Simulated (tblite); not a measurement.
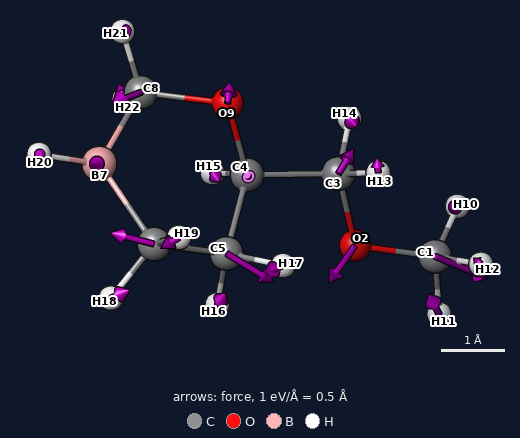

Starting geometry of C$_{6}$H$_{13}$BO$_{2}$ with the computed forces as purple arrows. The picture is a ball-and-stick view, seen at a tilt.

All numbers below come from tblite, GFN2-xTB geometry optimisation, gas phase. 

Is this structure relaxed? If not, where do the atoms go?

Answer. It isn't relaxed: the largest force vector, on a C atom, is 2.40 eV/Å. The final displacements have little in common with the starting forces (cosine between the two patterns 0.14). The atom that moves furthest after the best rigid fit is an H atom (1.07 Å). Largest moves by element: H 1.07 Å, C 0.44 Å, O 0.32 Å, B 0.04 Å. Near-neighbour distances that change, for instance: C–H 1.132 → 1.088 Å, C–C 1.491 → 1.533 Å, C–O 1.364 → 1.404 Å, C–O 1.387 → 1.412 Å. Bond angles that change, for instance: B–C–O 105.6° → 117.5°, C–O–C 105.7° → 113.6°, H–C–H 111.8° → 104.9°. Among other motions, torsion angles change about C–C by about 55°, C–O by about 35°, C–C by about 35°. The energy falls by 72.0 kJ/mol in 128 geometry steps.

The GFN2-xTB geometry optimisation behind this (22 atoms in its input) took 1.6 s (wall time) on one thread of Arm Neoverse N1, with a peak memory of 0.18 GiB. The host was shared with other jobs, which can slow a run.
